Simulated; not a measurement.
# SnH2 (SMILES [H][Sn][H]): methods side by side

SnH2: 3 atoms, total charge 0, spin state singlet. SMILES: `[H][Sn][H]`. The shape comes from GFN2-xTB, which is rough for such elements, and wasn't checked as a minimum.

```xyz
3

Sn    0.0052   -0.0089   -0.8701
H     1.2365   -0.0178    0.4428
H    -1.2416    0.0266    0.4273
```

Each level gives the energy change with the Sn1–H2 bond stretched from 1.800 to 2.250 Å (eV). The values are calculated.

| level | kind | program | value (eV) | less FCI/STO-3G | CPU time (all runs) |
| --- | --- | --- | --- | --- | --- |
| SVWN5/STO-3G (restricted) | LDA | unnamed code | 1.35 | +0.07 | 1.7 s |
| BLYP/STO-3G (restricted) | GGA | unnamed code | 1.25 | -0.03 | 2.5 s |
| r2SCAN/STO-3G (restricted) | meta-GGA | unnamed code | 1.38 | +0.10 | 5.8 s |
| PBE0/STO-3G (restricted) | global hybrid | unnamed code | 1.42 | +0.14 | 2.5 s |
| CAM-B3LYP/STO-3G (restricted) | range-separated hybrid | unnamed code | 1.52 | +0.24 | 3 s |
| wB97M-V/STO-3G (restricted) | range-separated hybrid | unnamed code | 1.52 | +0.24 | 26 s |
| B2PLYP/STO-3G (restricted) | double hybrid | unnamed code | 1.46 | +0.18 | 3.5 s |
| FCI/STO-3G | exact in the basis | unnamed code | 1.28 | 0.00 | 1.4 s |

FCI/STO-3G is exact within its basis and frozen core, so for wave-function methods in that basis the difference is their error; functionals converge differently with the basis, so for them it is only a difference. All-electron rows without a relativistic Hamiltonian named are non-relativistic. The first shape isn't each level's own minimum. The values span 1.25 to 1.52 eV. All rows use very small basis sets, so even the best lies far from the true value. CPU times are rough (shared hosts): they show what a rung costs within a factor of a few.

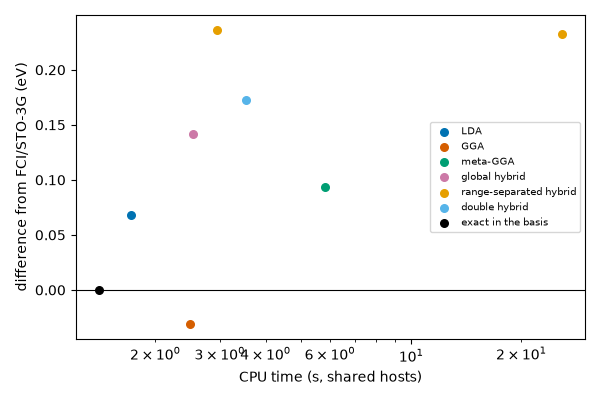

Difference from FCI/STO-3G against processor time, one point a level.

Hardware used for the timed runs behind this: one thread of Arm Neoverse V1. The machines were shared with other jobs. The program was a development build.
